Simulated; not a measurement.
C2H10Si: molecular dynamics (part 1 of 2)

The run: molecular dynamics of C2H10Si (disordered cell, 39 atoms in the cell). Method and program: DFT r2SCAN-D3(BJ), scalar-relativistic, plane waves, PAW, no spin polarisation.

It belongs to a series of runs on one base structure; here: dynamics from the start. Figures and captions count atoms from 1; the log counts them from 0 in places.

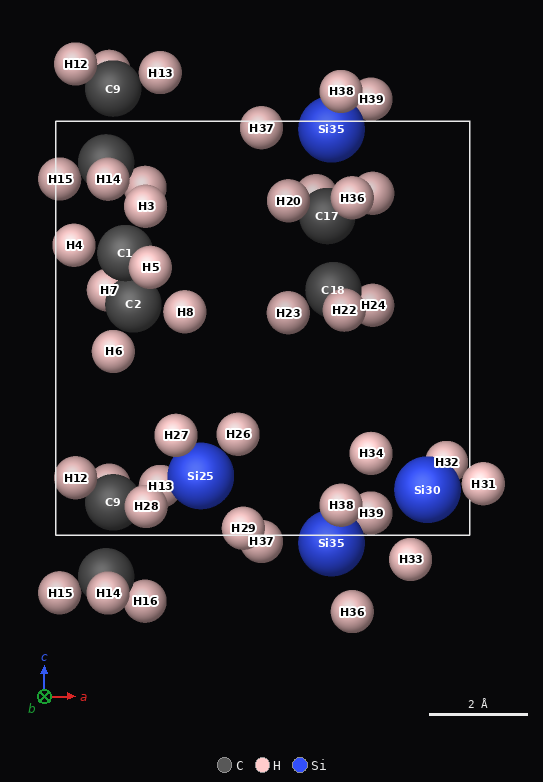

The structure as given in the input (spheres-only view of the cell of the calculation, along the b axis; atoms are numbered from 1 in the order of the input).

### Key numbers

| quantity | value |
| --- | --- |
| outcome | finished |
| mean temperature over the second half | 282 K |
| trajectory | 30 steps, 22.5 fs |
| ensemble | nvt_langevin |
| temperature in the input | 500.0 K |
| time step | 0.75 fs |
| electrons treated | 66 |
| potential energy (free energy of the electrons) (last step) | −3909.9046 eV |
| Fermi energy (last step) | −1.560 eV |
| largest force (length of the vector) (last step) | 2.694 eV/Å |
| hardware | 1 thread of AMD EPYC (Zen 4), 64 GiB of memory available, shared host |
| wall time | 5 min |
| peak memory | 1.1 GiB |

### Notes

Notes on the run: the dispersion correction has no parameters fitted for this combination and takes those fitted for r2SCAN with other terms. The input asks for low accuracy. The k-point mesh is coarse for a cell of this size, so the results may not be converged. So short a trajectory is not equilibrated. The logged temperature at the start can lie below the typed one, since it is counted over all degrees of freedom. The temperature stays far from the 500 K of the thermostat over the second half: the run isn't equilibrated.

### Input file
```yaml
accuracy: low
crystal:
  lattice:
    - [8.46793, 0.0, 0.0]
    - [0.0, 8.46793, 0.0]
    - [0.0, 0.0, 8.46793]
  atoms:
    - { symbol: C, position: [0.16780948, 0.19349364, 0.68150063] }
    - { symbol: C, position: [0.1873012, 0.32205778, 0.55736178] }
    - { symbol: H, position: [0.21673853, 0.230258, 0.794547] }
    - { symbol: H, position: [0.04371046, 0.16484301, 0.70032713] }
    - { symbol: H, position: [0.22812038, 0.08498266, 0.64693614] }
    - { symbol: H, position: [0.13874381, 0.28537648, 0.44366978] }
    - { symbol: H, position: [0.12668085, 0.4302427, 0.59218527] }
    - { symbol: H, position: [0.31157895, 0.35134125, 0.53955052] }
    - { symbol: C, position: [0.13846121, 0.65991599, 1.07906596] }
    - { symbol: C, position: [0.12138146, 0.65058145, 0.90040645] }
    - { symbol: H, position: [0.12884441, 0.78103627, 1.12054148] }
    - { symbol: H, position: [0.04761607, 0.59009762, 1.13851269] }
    - { symbol: H, position: [0.25224679, 0.61469772, 1.11757891] }
    - { symbol: H, position: [0.12611815, 0.52799026, 0.85997212] }
    - { symbol: H, position: [0.00905554, 0.69973447, 0.86044923] }
    - { symbol: H, position: [0.21549472, 0.71506354, 0.84021354] }
    - { symbol: C, position: [0.65602288, 0.88546474, 0.77092682] }
    - { symbol: C, position: [0.67075228, 0.89102797, 0.59188705] }
    - { symbol: H, position: [0.62893007, 1.00148723, 0.82019799] }
    - { symbol: H, position: [0.56196507, 0.80538046, 0.80778788] }
    - { symbol: H, position: [0.76564622, 0.84535717, 0.82589725] }
    - { symbol: H, position: [0.6967613, 0.77420895, 0.54359595] }
    - { symbol: H, position: [0.56148866, 0.93250595, 0.53732574] }
    - { symbol: H, position: [0.76551918, 0.97028479, 0.55530959] }
    - { symbol: Si, position: [0.35028124, 0.24029349, 0.14284841] }
    - { symbol: H, position: [0.44024813, 0.35043196, 0.24356197] }
    - { symbol: H, position: [0.29019972, 0.10970634, 0.24092999] }
    - { symbol: H, position: [0.21804001, 0.32614469, 0.06917378] }
    - { symbol: H, position: [0.45285431, 0.17557395, 0.01652071] }
    - { symbol: Si, position: [0.89805479, 0.1216483, 0.10972625] }
    - { symbol: H, position: [1.03288336, 0.01137254, 0.12409089] }
    - { symbol: H, position: [0.94390944, 0.27655464, 0.17557929] }
    - { symbol: H, position: [0.8570867, 0.1389395, -0.05902302] }
    - { symbol: H, position: [0.76155817, 0.05689562, 0.19735961] }
    - { symbol: Si, position: [0.66605875, 0.52693925, 0.98063151] }
    - { symbol: H, position: [0.7161923, 0.50074683, 0.81505347] }
    - { symbol: H, position: [0.4967391, 0.5702486, 0.98445256] }
    - { symbol: H, position: [0.68901355, 0.38031679, 1.07211257] }
    - { symbol: H, position: [0.76129428, 0.65390242, 1.05339961] }
basis:
  ecutwfc: 500.0
kpoints:
  mp_grid: { grid: [1, 1, 1] }
hamiltonian:
  xc: r2scan
  dispersion: d3bj
scf:
  occupations: { method: fermi_dirac, width: 0.05 }
  lower_state_search: "off"
md:
  timestep: 0.75
  n_steps: 30
  ensemble: nvt_langevin
  temperature: 500.0
  initial_velocities: maxwell_boltzmann
  seed: 198847
  friction: 0.02
  masses: [{ species: H, mass: 2.014 }]
```

Launched with:
```bash
dft run input.yaml --threads 1 --pin off --max-ram 3072MiB --backend cpu --events-out ev --progress --plain --runs-dir out
```

### What the program printed
```
Warning: md: disabling space-group detection — thermal motion breaks the input geometry's symmetry, so no spatial operation reduces the k-mesh or symmetrises the density; time reversal is kept, so that k and −k are solved as one point where they differ and the mesh holds both, and exact exchange and, on two spinor components, a DFT+U term hold to it where the run has them: on two components no moment then forms, and a state that bears one, which a typed moment (crystal.atoms[].spin; refused beside efield: under a hybrid functional) reaches, can lie lower, under hf by electronvolts; crystal.symmetry.detect: false (a key that needs symmetry detection or time reversal refuses this as the deck is read) with time_reversal: false beside it drops time reversal too
Warning: the engine holds no damping parameters fitted to this dispersion correction and functional, so the run takes those fitted to r2scan beside the three-body term, which d3bj leaves out (hamiltonian.dispersion, under Limitations)
settings of this run that can trade accuracy for cost: accuracy: low. Do not mix this run's numbers with those of runs without the same settings; the input reference describes each key
Engine: dft, x86_64-unknown-linux-gnu
Pseudopotentials: kind: paw
Pseudopotential: C, paw, valence charge 4, recommended cutoff 500 eV (meta_gga), C.paw
Pseudopotential: H, paw, valence charge 1, recommended cutoff 500 eV (meta_gga), H.paw
Pseudopotential: Si, paw, valence charge 4, recommended cutoff 500 eV (meta_gga), Si.paw
Functional definition: r2SCAN
  parameter k0 = 0.174
  parameter k1 = 0.065
  parameter a1 = 4.9479
  exchange = r2scan_x(k0 = k0, k1 = k1, a1 = a1)
  correlation = r2scan_c
Crystal: 39 atoms, lattice volume = 607.200 Å³
Basis set: ecut = 500 eV, 15515 PW (Γ), exchange–correlation on 192×192×192 points (27 copies of the dense FFT grid, shifted against one another)
Bands: 72, of which v1, the nominal top of the filled ones, is band 33 counted from 1 (32 counted from 0)
Symmetry: 1 space group operations
k-points: 1
Non-local potential: C, projectors of the file, l = 0: 2, l = 1: 2, l = 2: 1
Non-local potential: H, projectors of the file, l = 0: 2, l = 1: 1
Non-local potential: Si, projectors of the file, l = 0: 2, l = 1: 2, l = 2: 2
PAW form: soft (Blöchl's): semilocal exchange-correlation on the pseudo side does not see the compensation charge
PAW frozen core: C, regenerated for the run's functional (the file was generated under x = pbe(κ = 0.804, μ = 0.2195149727645171), c = pbe(β = 0.06672455060314922))
PAW frozen core: Si, regenerated for the run's functional (the file was generated under x = pbe(κ = 0.804, μ = 0.2195149727645171), c = pbe(β = 0.06672455060314922))
PAW one-centre angular grid: C, 302 points (default); XC on 239 of its mesh's 2573 points in the sphere
PAW one-centre angular grid: H, 302 points (default); XC on 160 Gauss nodes
PAW one-centre angular grid: Si, 302 points (default); XC on 160 Gauss nodes
Initial density: superposition of atomic densities (neutral atoms: chi_scale 0, normalization atom), corrected by the library's trained network
Initial wavefunctions: pseudopotential atomic-orbital guess
Functional: x = r2scan, c = r2scan; τ floored in thin density (d = 2e-4 eV/Å³)
SCF iter   1: F=-3910.825599 eV  HF=-3911.823493 eV  |F-HF|=9.98e-1  |Δ(HF+E_count)|=         —  Δρ=4.29e-3  dr2=3.24e-1  dr2_τ=1.60e0  ethr=1.77e-3  ⟨swp⟩=7.0  Hψ=407  notcnv=0  defer=24
preconditioner: auto → Resta (q_TF=auto, 1.885 Å⁻¹)  ε∞=1.8  [insulator: Δε(μ)=6.475 eV  Ē_g=13.689 eV  σ=0.050 eV  W_gap=1.00  n_scr=80 (ndim 8)  ℏωp=12.2 eV  f_vac=0.328  D(μ)=0.00/eV (n_scr^D=0)  ε∞_Penn≈1.8]
SCF iter   2: F=-3910.953387 eV  HF=-3910.985223 eV  |F-HF|=3.18e-2  |Δ(HF+E_count)|=   8.38e-1  Δρ=2.68e-3  dr2=7.02e-2  dr2_τ=1.27e-3  ethr=4.91e-4  ⟨swp⟩=3.0  Hψ=127  notcnv=0  defer=34
SCF iter   3: F=-3910.969312 eV  HF=-3910.969536 eV  |F-HF|=2.24e-4  |Δ(HF+E_count)|=   1.57e-2  Δρ=7.14e-4  dr2=6.48e-3  dr2_τ=8.50e-4  ethr=1.06e-4  ⟨swp⟩=4.0  Hψ=84  notcnv=0  defer=1
automatic band count: iteration 3 solves 39 bands in place of 72: the levels show a gap, and the empty bands left out lie too high to hold charge; the band table lists the bands solved (type scf.n_extra_bands for more)
SCF iter   4: F=-3910.971366 eV  HF=-3910.970445 eV  |F-HF|=9.20e-4  |Δ(HF+E_count)|=   9.09e-4  Δρ=2.82e-4  dr2=7.34e-4  dr2_τ=2.73e-5  ethr=9.81e-6  ⟨swp⟩=2.0  Hψ=86  notcnv=0  defer=1
SCF iter   5: F=-3910.971511 eV  HF=-3910.971423 eV  |F-HF|=8.82e-5  |Δ(HF+E_count)|=   9.77e-4  Δρ=5.95e-5  dr2=2.94e-5  dr2_τ=1.28e-6  ethr=1.11e-6  ⟨swp⟩=2.0  Hψ=70  notcnv=0  defer=1
SCF iter   6: F=-3910.971780 eV  HF=-3910.971774 eV  |F-HF|=6.20e-6  |Δ(HF+E_count)|=   3.51e-4  Δρ=1.31e-5  dr2=1.94e-6  dr2_τ=9.67e-8  ethr=4.46e-8  ⟨swp⟩=2.0  Hψ=71  notcnv=0  defer=1
SCF iter   7: F=-3910.971781 eV  HF=-3910.971780 eV  |F-HF|=5.47e-7  |Δ(HF+E_count)|=   6.50e-6  Δρ=5.53e-6  dr2=2.48e-7  dr2_τ=2.18e-8  ethr=2.94e-9  ⟨swp⟩=2.0  Hψ=70  notcnv=0  defer=1
SCF iter   8: F=-3910.971781 eV  HF=-3910.971781 eV  |F-HF|=8.67e-8  |Δ(HF+E_count)|=   5.76e-7  Δρ=2.16e-6  dr2=3.95e-8  dr2_τ=3.87e-9  ethr=5.91e-11  ⟨swp⟩=6.0  Hψ=185  notcnv=0
SCF iter   9: F=-3910.971781 eV  HF=-3910.971781 eV  |F-HF|=1.23e-8  |Δ(HF+E_count)|=   9.76e-8  Δρ=3.55e-7  dr2=1.69e-9  dr2_τ=6.01e-11  ethr=5.91e-11  ⟨swp⟩=5.0  Hψ=150  notcnv=0
SCF 1 converged in 9 iterations: F = -3910.971781 eV  dr2 = 1.69e-9
  greatest PAW one-centre occupation: 0.667 electrons in one spin orbital (limit 2), on the C atom at site 16 (counted from 0), in its partial waves of l = 0
md step     0: t =     0.00 fs  T =   487.2 K  F+E_penalty+E_count = -3910.97178108 eV  E_kin = 2.455940 eV  (9 SCF iters)
Initial density: handed on by an earlier stage of this run
Initial wavefunctions: those handed on with the density
iter 1 solved again at ethr=3.61e-5 eV; its pass at ethr=3.10e-3 eV (dr2=2.38e-2 eV) is discarded
SCF iter   1: F=-3910.925308 eV  HF=-3910.934361 eV  |F-HF|=9.05e-3  |Δ(HF+E_count)|=         —  Δρ=2.82e-3  dr2=2.57e-2  dr2_τ=5.01e-3  ethr=3.61e-5  ⟨swp⟩=2.0  Hψ=251  notcnv=0
automatic band count: iteration 1 solves 39 bands in place of 72: the levels show a gap, and the empty bands left out lie too high to hold charge; the band table lists the bands solved (type scf.n_extra_bands for more)
preconditioner: auto → Resta (q_TF=auto, 1.885 Å⁻¹)  ε∞=2.2  [insulator: Δε(μ)=7.184 eV  Ē_g=11.115 eV  σ=0.050 eV  W_gap=1.00  n_scr=80 (ndim 8)  ℏωp=12.2 eV  f_vac=0.334  D(μ)=0.00/eV (n_scr^D=0)  ε∞_Penn≈2.2]
SCF iter   2: F=-3910.929353 eV  HF=-3910.929151 eV  |F-HF|=2.02e-4  |Δ(HF+E_count)|=   5.21e-3  Δρ=1.40e-3  dr2=5.56e-3  dr2_τ=3.06e-4  ethr=3.61e-5  ⟨swp⟩=2.0  Hψ=79  notcnv=0
SCF iter   3: F=-3910.929810 eV  HF=-3910.929829 eV  |F-HF|=1.89e-5  |Δ(HF+E_count)|=   6.79e-4  Δρ=1.87e-4  dr2=1.65e-4  dr2_τ=4.81e-5  ethr=8.43e-6  ⟨swp⟩=3.0  Hψ=82  notcnv=0
SCF iter   4: F=-3910.929842 eV  HF=-3910.929834 eV  |F-HF|=8.50e-6  |Δ(HF+E_count)|=   4.48e-6  Δρ=3.62e-5  dr2=1.05e-5  dr2_τ=5.50e-7  ethr=2.49e-7  ⟨swp⟩=2.0  Hψ=75  notcnv=0
SCF iter   5: F=-3910.930117 eV  HF=-3910.930116 eV  |F-HF|=1.65e-6  |Δ(HF+E_count)|=   2.82e-4  Δρ=1.07e-5  dr2=9.84e-7  dr2_τ=6.99e-8  ethr=1.59e-8  ⟨swp⟩=2.0  Hψ=69  notcnv=0
SCF iter   6: F=-3910.930118 eV  HF=-3910.930117 eV  |F-HF|=2.71e-7  |Δ(HF+E_count)|=   1.64e-6  Δρ=4.39e-6  dr2=1.70e-7  dr2_τ=1.54e-8  ethr=1.49e-9  ⟨swp⟩=2.0  Hψ=72  notcnv=0
SCF iter   7: F=-3910.930118 eV  HF=-3910.930118 eV  |F-HF|=2.27e-8  |Δ(HF+E_count)|=   3.12e-7  Δρ=1.26e-6  dr2=1.39e-8  dr2_τ=9.86e-10  ethr=5.91e-11  ⟨swp⟩=5.0  Hψ=160  notcnv=0
SCF 2 converged in 7 iterations: F = -3910.930118 eV  dr2 = 1.39e-8
  greatest PAW one-centre occupation: 0.669 electrons in one spin orbital (limit 2), on the C atom at site 1 (counted from 0), in its partial waves of l = 0
[...]
md step     1: t =     0.75 fs  T =   468.8 K  F+E_penalty+E_count = -3910.93011757 eV  E_kin = 2.363163 eV  (7 SCF iters)
[... from here on the SCF iterations and repeated set-up lines of each step are left out, up to the last step ...]
md step     2: t =     1.50 fs  T =   447.8 K  F+E_penalty+E_count = -3910.80311906 eV  E_kin = 2.257185 eV  (7 SCF iters)
md step     3: t =     2.25 fs  T =   420.2 K  F+E_penalty+E_count = -3910.62471876 eV  E_kin = 2.118042 eV  (7 SCF iters)
md step     4: t =     3.00 fs  T =   385.2 K  F+E_penalty+E_count = -3910.44979993 eV  E_kin = 1.942052 eV  (7 SCF iters)
md step     5: t =     3.75 fs  T =   361.5 K  F+E_penalty+E_count = -3910.31342209 eV  E_kin = 1.822196 eV  (5 SCF iters)
md step     6: t =     4.50 fs  T =   339.3 K  F+E_penalty+E_count = -3910.22007227 eV  E_kin = 1.710631 eV  (5 SCF iters)
md step     7: t =     5.25 fs  T =   296.7 K  F+E_penalty+E_count = -3910.15492752 eV  E_kin = 1.495615 eV  (5 SCF iters)
md step     8: t =     6.00 fs  T =   278.0 K  F+E_penalty+E_count = -3910.11013000 eV  E_kin = 1.401485 eV  (5 SCF iters)
md step     9: t =     6.75 fs  T =   265.6 K  F+E_penalty+E_count = -3910.06729959 eV  E_kin = 1.338858 eV  (5 SCF iters)
md step    10: t =     7.50 fs  T =   263.0 K  F+E_penalty+E_count = -3910.00549849 eV  E_kin = 1.325982 eV  (7 SCF iters)
md step    11: t =     8.25 fs  T =   252.0 K  F+E_penalty+E_count = -3909.93204712 eV  E_kin = 1.270406 eV  (5 SCF iters)
md step    12: t =     9.00 fs  T =   234.5 K  F+E_penalty+E_count = -3909.86043310 eV  E_kin = 1.182115 eV  (6 SCF iters)
md step    13: t =     9.75 fs  T =   225.3 K  F+E_penalty+E_count = -3909.80629193 eV  E_kin = 1.135546 eV  (5 SCF iters)
md step    14: t =    10.50 fs  T =   232.8 K  F+E_penalty+E_count = -3909.77704378 eV  E_kin = 1.173791 eV  (5 SCF iters)
md step    15: t =    11.25 fs  T =   247.6 K  F+E_penalty+E_count = -3909.76909131 eV  E_kin = 1.248391 eV  (5 SCF iters)
md step    16: t =    12.00 fs  T =   259.5 K  F+E_penalty+E_count = -3909.78676505 eV  E_kin = 1.308026 eV  (5 SCF iters)
md step    17: t =    12.75 fs  T =   278.5 K  F+E_penalty+E_count = -3909.82362127 eV  E_kin = 1.403889 eV  (5 SCF iters)
md step    18: t =    13.50 fs  T =   289.4 K  F+E_penalty+E_count = -3909.87969069 eV  E_kin = 1.458695 eV  (5 SCF iters)
md step    19: t =    14.25 fs  T =   312.5 K  F+E_penalty+E_count = -3909.94655980 eV  E_kin = 1.575589 eV  (5 SCF iters)
md step    20: t =    15.00 fs  T =   286.6 K  F+E_penalty+E_count = -3909.99711908 eV  E_kin = 1.444665 eV  (7 SCF iters)
md step    21: t =    15.75 fs  T =   278.5 K  F+E_penalty+E_count = -3910.02685165 eV  E_kin = 1.403996 eV  (5 SCF iters)
md step    22: t =    16.50 fs  T =   272.8 K  F+E_penalty+E_count = -3910.03313135 eV  E_kin = 1.375119 eV  (5 SCF iters)
md step    23: t =    17.25 fs  T =   278.4 K  F+E_penalty+E_count = -3910.02180919 eV  E_kin = 1.403580 eV  (5 SCF iters)
md step    24: t =    18.00 fs  T =   282.2 K  F+E_penalty+E_count = -3910.00691692 eV  E_kin = 1.422725 eV  (5 SCF iters)
md step    25: t =    18.75 fs  T =   275.5 K  F+E_penalty+E_count = -3909.99911095 eV  E_kin = 1.389027 eV  (5 SCF iters)
md step    26: t =    19.50 fs  T =   298.6 K  F+E_penalty+E_count = -3910.00393778 eV  E_kin = 1.505070 eV  (5 SCF iters)
md step    27: t =    20.25 fs  T =   286.7 K  F+E_penalty+E_count = -3910.00561954 eV  E_kin = 1.445345 eV  (5 SCF iters)
md step    28: t =    21.00 fs  T =   277.7 K  F+E_penalty+E_count = -3909.99151351 eV  E_kin = 1.400019 eV  (5 SCF iters)
md step    29: t =    21.75 fs  T =   292.0 K  F+E_penalty+E_count = -3909.95507855 eV  E_kin = 1.471846 eV  (5 SCF iters)
automatic band count: iteration 1 solves 39 bands in place of 72: the levels show a gap, and the empty bands left out lie too high to hold charge; the band table lists the bands solved (type scf.n_extra_bands for more)
preconditioner: auto → Resta (q_TF=auto, 1.885 Å⁻¹)  ε∞=2.2  [insulator: Δε(μ)=6.866 eV  Ē_g=11.004 eV  σ=0.050 eV  W_gap=1.00  n_scr=80 (ndim 8)  ℏωp=12.2 eV  f_vac=0.333  D(μ)=0.00/eV (n_scr^D=0)  ε∞_Penn≈2.2]
  greatest PAW one-centre occupation: 0.670 electrons in one spin orbital (limit 2), on the C atom at site 9 (counted from 0), in its partial waves of l = 0
md step    30: t =    22.50 fs  T =   299.7 K  F+E_penalty+E_count = -3909.90460963 eV  E_kin = 1.510946 eV  (7 SCF iters)
```

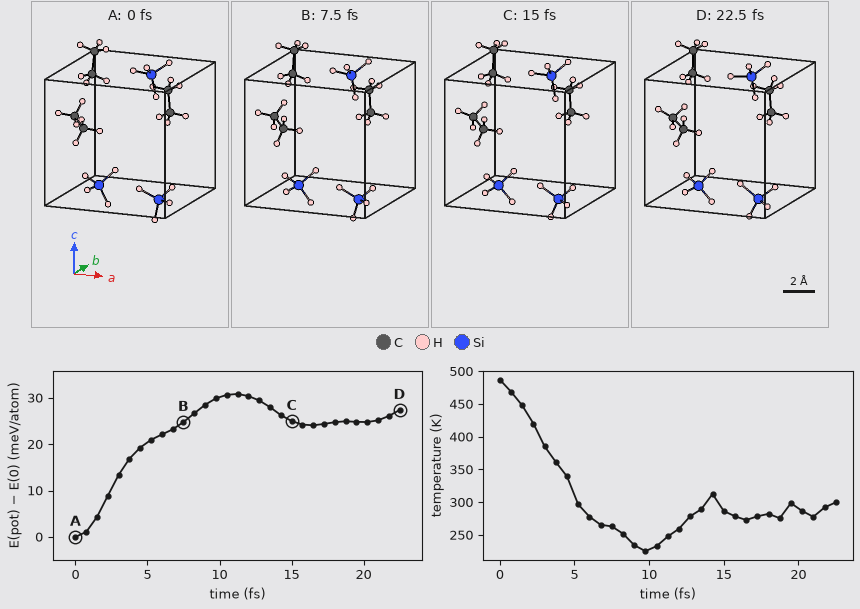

Frames of the molecular dynamics (ball-and-stick, simulation cell, seen slightly off an axis) above the curves, on which the letters mark them. The trajectory kept here has 31 frames over 22.5 fs. The temperature starts at 487 K, ranges from 225 to 487 K and averages 282 K over the second half. The potential energy ends 27.4 meV/atom above its first value. With the common drift removed, the root-mean-square displacement is 0.23 Å, and H3 has moved furthest (0.43 Å).

```
preconditioner: auto → Resta (q_TF=auto, 1.885 Å⁻¹)  ε∞=1.8  [insulator: Δε(μ)=6.869 eV  Ē_g=13.740 eV  σ=0.050 eV  W_gap=1.00  n_scr=80 (ndim 8)  ℏωp=12.2 eV  f_vac=0.333  D(μ)=0.00/eV (n_scr^D=0)  ε∞_Penn≈1.8]
Free energy (F): -3909.904610 eV
Harris-Foulkes:  -3909.904610 eV  (|F-HF|=1.38e-8)
Internal energy: -3909.904610 eV  (E = F + TS)
E sigma→0 (E₀):  -3909.904610 eV
Fermi energy:    -1.560166 eV
--- Per-component energies (eV) ---
  E_band       = -562.625884
  E_kinetic    = 1085.873225
[...]
  E_local      = -3407.337400  (includes V_loc(G=0)·N_el)
  E_nonlocal   = 286.178234
  E_hartree    = 1210.936201
  E_xc         = -710.982303
  E_vxc        = -929.054070  (∫ρ·V_xc dr)
  E_paw        = -2182.130770  (= ΣΔE_a)
  E_vpaw       = -71.764103  (= ΣTr[D̂ρ^β])
  E_aug_tail   = -0.014200  (compensation charges beyond the density's cutoff)
  E_vtau       = 51.619406  (kinetic-family band-sum trace: ∫τ·v_τ [+ j·A + Jᵃ·Aᵃ] dr)
  E_ewald      = -191.434687
  E_disp       = -0.614968  (pairwise vdW)
  E_core_change = -0.377941  (= ΣΔE_core)
  E_smearing   = -0.000000  (= −TS)
  E_closure    = -0.000000  (closes the sum)
  Σ components = -3909.904610   (vs F -3909.904610, Δ=0.00e0)
```
